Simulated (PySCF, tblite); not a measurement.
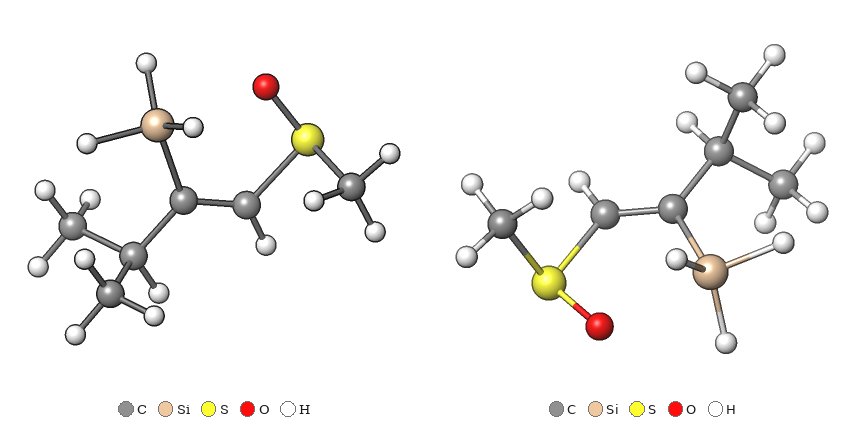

Both panels show the same species.

The computed structure is the end point of a GFN2-xTB optimisation. A GFN2-xTB frequency run at this geometry shows a minimum.

**Give the formula.**

C₆H₁₄OSSi, 23 atoms: 6 carbon, 14 hydrogen, 1 oxygen, 1 sulfur and 1 silicon.

**Describe its rings.**

It has no ring.

More results for the same structure follow; atom numbers are the same in all pictures, views and colours differ.

Shape

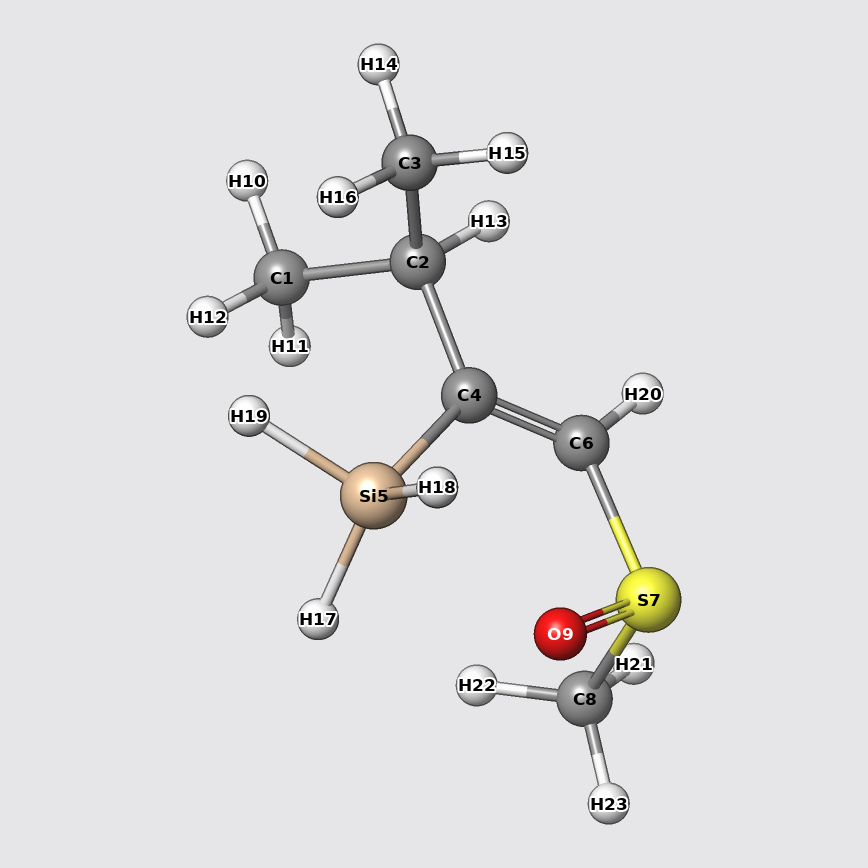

Atoms carry their numbers in the input. A GFN2-xTB frequency run at this geometry shows a minimum.

**What is the geometry at C6?**

C6 has 3 neighbours (C4 at 1.32, S7 at 1.79, H20 at 1.08 Å); the arrangement is trigonal planar.

**What is the geometry at C3?**

C3 has 4 neighbours (C2 at 1.53, H14 at 1.09, H15 at 1.09, H16 at 1.09 Å); the arrangement is tetrahedral.

**What is the geometry at C1?**

C1 has 4 neighbours (C2 at 1.53, H10 at 1.09, H11 at 1.09, H12 at 1.09 Å); the arrangement is tetrahedral.

**Describe the coordination of atom 7.**

S7 has 3 neighbours (C6 at 1.79, C8 at 1.85, O9 at 1.48 Å); the arrangement is trigonal pyramidal.

**Which bond is the longest?**

C4–Si5, 1.913 Å.

**What is the dihedral angle C3–C2–C4–Si5?**

61° in size, that is gauche.

Dipole moment

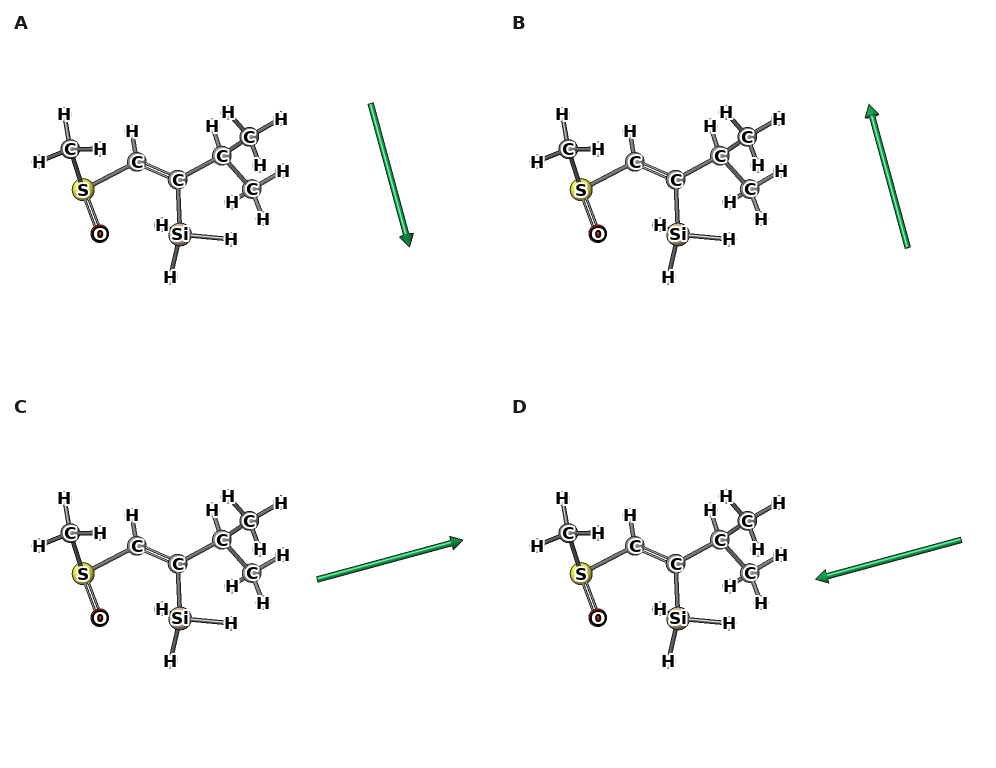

The same molecule four times, each with an arrow. A GFN2-xTB frequency run at this geometry shows a minimum. Properties computed with PBE0/pcSseg-1, gas phase (PySCF 2.14.0).

**Which arrow points along the dipole moment, from the negative to the positive end?**

B. The dipole moment is 4.25 D.

Quadrupole coupling

A GFN2-xTB frequency run at this geometry shows a minimum. Electric field gradients from the ground-state density, PBE0/pcSseg-1 (PySCF 2.14.0), non-relativistic apart from any core potentials.

Give the largest field-gradient component, the quadrupole coupling constant and the asymmetry for 33S at S7 (Q = −67.81 mb), 17O at O9 (Q = −25.6 mb).

```tsv
atom	V_zz (a.u.)	e²qQ/h (MHz)	η
S7	−2.081	33.2	0.21
O9	1.776	−10.68	0.28
```

NMR shielding

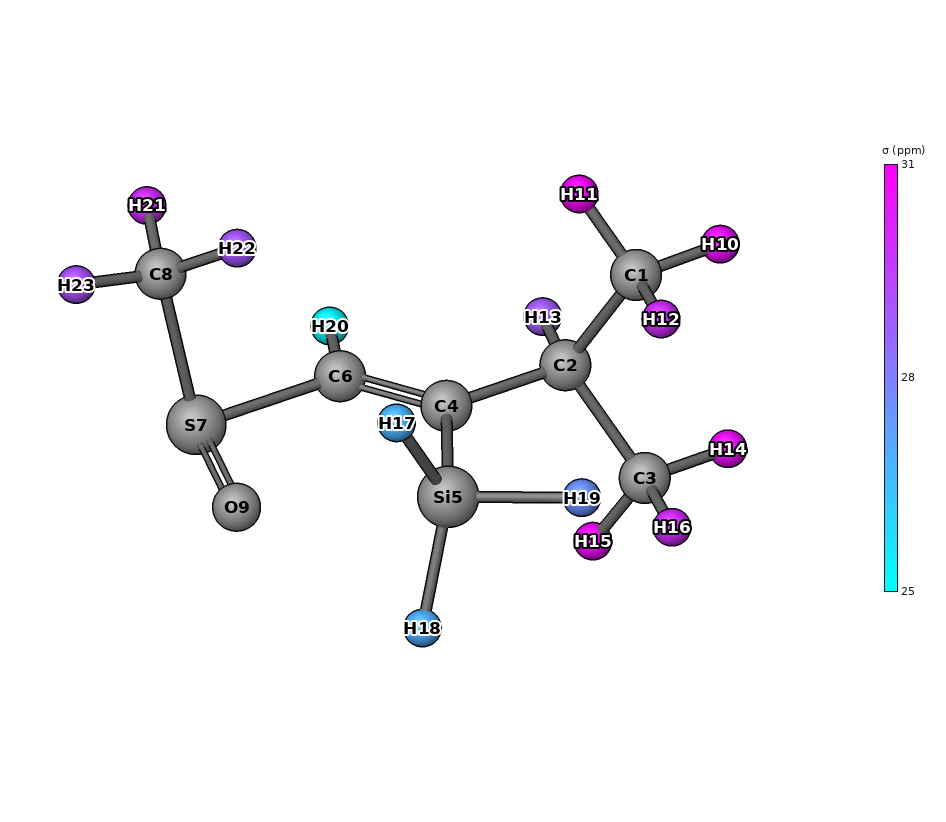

Atoms are coloured by their isotropic NMR shieldings (H only, the others grey). A GFN2-xTB frequency run at this geometry shows a minimum. Properties computed with GIAO PBE0/pcSseg-1 NMR shielding, non-relativistic, gas phase (PySCF 2.14.0).

**Which H atom is the most shielded (lowest chemical shift)?**

H11 (30.82 ppm).

**Which H atom is the least shielded (highest chemical shift)?**

H20 (25.26 ppm).

**How wide is the range of H shifts?**

5.56 ppm.

List the isotropic NMR shieldings of the H atoms.

| atom | σ (ppm) |
| --- | --- |
| H10 | 30.62 |
| H11 | 30.82 |
| H12 | 29.93 |
| H13 | 28.84 |
| H14 | 30.62 |
| H15 | 30.78 |
| H16 | 29.98 |
| H17 | 26.77 |
| H18 | 26.88 |
| H19 | 27.52 |
| H20 | 25.26 |
| H21 | 29.97 |
| H22 | 28.92 |
| H23 | 29.07 |

Charges

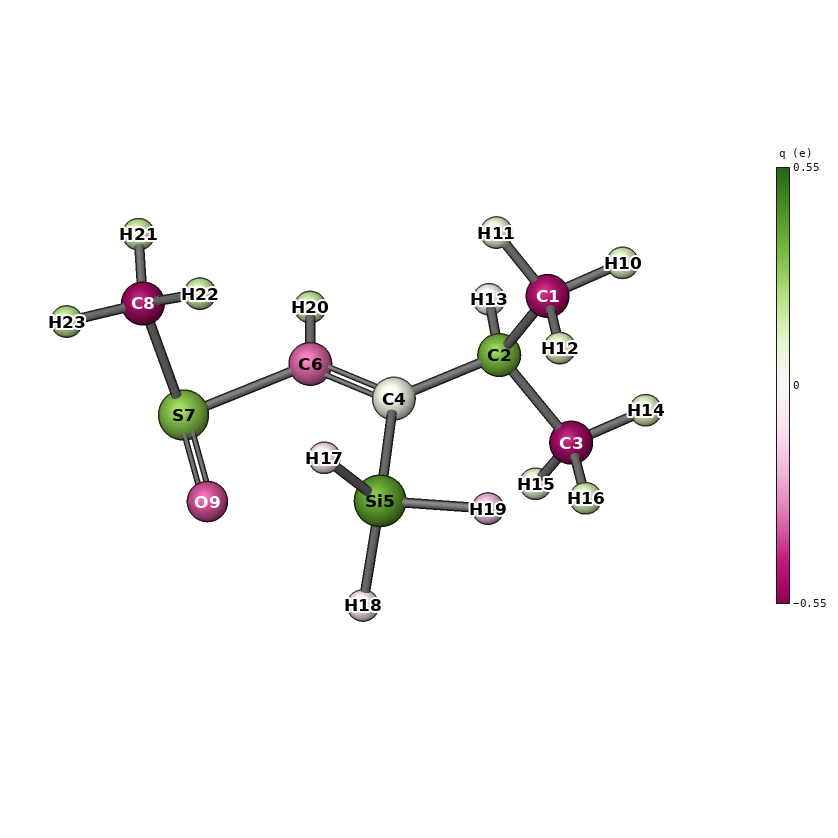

Atoms are coloured by their ESP-fitted charges. A GFN2-xTB frequency run at this geometry shows a minimum. Properties computed with PBE0/pcSseg-1, gas phase (PySCF 2.14.0).

List the ESP-fitted charges.

```
atom  value (e)
  C1      −0.49
  C2       0.35
  C3      −0.51
  C4       0.06
 Si5       0.40
  C6      −0.35
  S7       0.32
  C8      −0.52
  O9      −0.38
 H10       0.13
 H11       0.10
 H12       0.13
 H13      −0.02
 H14       0.14
 H15       0.11
 H16       0.14
 H17      −0.09
 H18      −0.09
 H19      −0.20
 H20       0.19
 H21       0.19
 H22       0.18
 H23       0.21
```

The geometry is semi-empirical. Around Si such bond lengths and angles can be off by a tenth of an ångström or more and by several degrees, and values that hang on the shape move with them.

Wall times with 23 atoms in the input: PBE0/pcSseg-1 NMR shielding in PySCF, 2.2 min, on one thread of Arm Neoverse N1. The hosts were shared with other jobs, which can slow a run.
